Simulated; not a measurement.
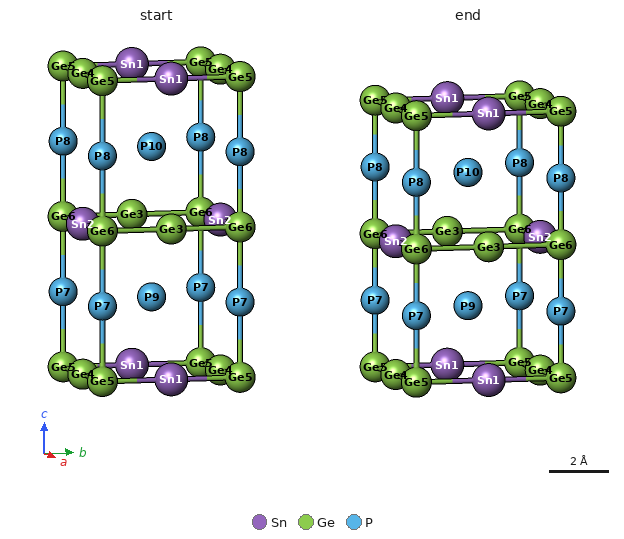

The structure of solid SnGe$_{2}$P$_{2}$ (a generated structure, set up in P4_2/mmc) (coarse preliminary run) before (left) and after (right) a relaxation, at one scale.

Style: ball-and-stick. Shown: the cell of the calculation, slightly off an axis.

Theory: DFT PBE, scalar-relativistic, plane waves, PAW. Settings: plane-wave cutoff 420 eV; k-point mesh 4 × 4 × 2; occupations gaussian; smearing width 0.1 eV; no spin polarisation; cell and atoms relaxed; force threshold 0.04 eV/Å; at most 70 steps.

Question: What changed between the two?

Answer: Over 4 accepted moves (5 points after the start) the energy falls by 179 meV per atom. All forces vanish by symmetry, so only the cell relaxes. Pressure: −0.15 GPa at the start and 0.00 GPa at the end. The SCF was repeated once at an unchanged geometry on a basis and grid sized afresh for the cell, which shifted the energy by 0.2 meV per atom at most. The atoms keep their places relative to the cell (all moves are under 0.005 Å). The drawn cell changes as follows: a = b 4.913 → 5.157 Å (+5.0 %), c 10.385 → 9.202 Å (−11.4 %); the volume changes by −2.4 %. Among the contacts that change: Ge5–P7 2.596 → 2.300 Å, Ge3–Ge6 2.457 → 2.579 Å, Sn1–Ge5 2.457 → 2.579 Å. The space group stays P4_2/mmc (No. 131).

Cost: the PBE cell relaxation behind this (10 atoms in its input) needed 76 s on one thread of Arm Neoverse V2, with a peak memory of 0.56 GiB. Launch command: `dft run input.yaml --threads 1 --pin off --max-ram 2560MiB --backend cpu --events-out ev --progress --plain --runs-dir out`. The host was shared with other jobs. The program was a development build.
